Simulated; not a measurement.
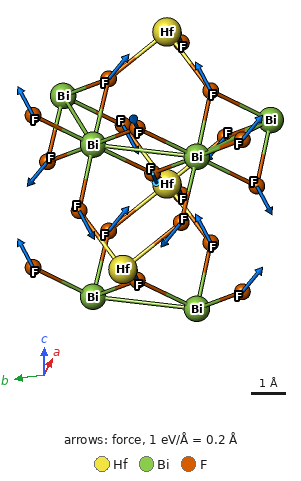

Starting geometry of crystalline HfBi2F6 (a generated structure, set up in P-31m) with the computed forces as blue arrows. A ball-and-stick model of the atoms within 5.0 Å of the atom that moves most (axes of the cell of the calculation, reduced to other axes), seen from a free direction. Lengths and directions refer to the drawn axes.

The start is a swapped structure.

These are results of DFT, PAW plane waves, r2SCAN, not measurements. Settings: plane-wave cutoff 500 eV; k-point mesh 6 × 6 × 4; occupations cold; smearing width 0.0169 eV; no spin polarisation; cell and atoms relaxed; force threshold 0.03 eV/Å; at most 60 steps.

**What follows when this structure is relaxed?**

It isn't relaxed: the largest force vector, on F atoms, is 5.00 eV/Å. The atoms end up moving mostly along the starting forces (cosine between the two patterns 0.87). The energy falls by 1220 meV per atom in 12 accepted moves (14 points after the start). The largest force component goes from 3.8 to 0.00055 eV/Å. Pressure: 24.53 GPa at the start and −0.01 GPa at the end. The SCF was repeated twice at an unchanged geometry on a basis and grid sized afresh for the cell, which shifted the energy by 13.7 meV per atom at most. The largest moves relative to the cell, 0.52 Å, are those of F atoms. Bi and Hf stay in place. Cell: a = b 5.539 → 5.296 Å (−4.4 %), c 5.172 → 6.579 Å (+27.2 %). Volume +16.3 %. Some distances before and after: Bi–F 2.251 → 2.800 Å, F–Hf 2.245 → 2.013 Å, Bi–Bi 3.198 → 3.058 Å. The space group stays P-31m (No. 162).

The run behind this (9 atoms in its input) needed 5.4 min on 2 threads of Arm Neoverse V1, with a peak memory of 0.9 GiB. Launch command: `dft run input.yaml --threads 2 --pin off --max-ram 2560MiB --backend cpu --events-out ev --progress --plain --runs-dir out`. The host was shared with other jobs. The program was a development build.
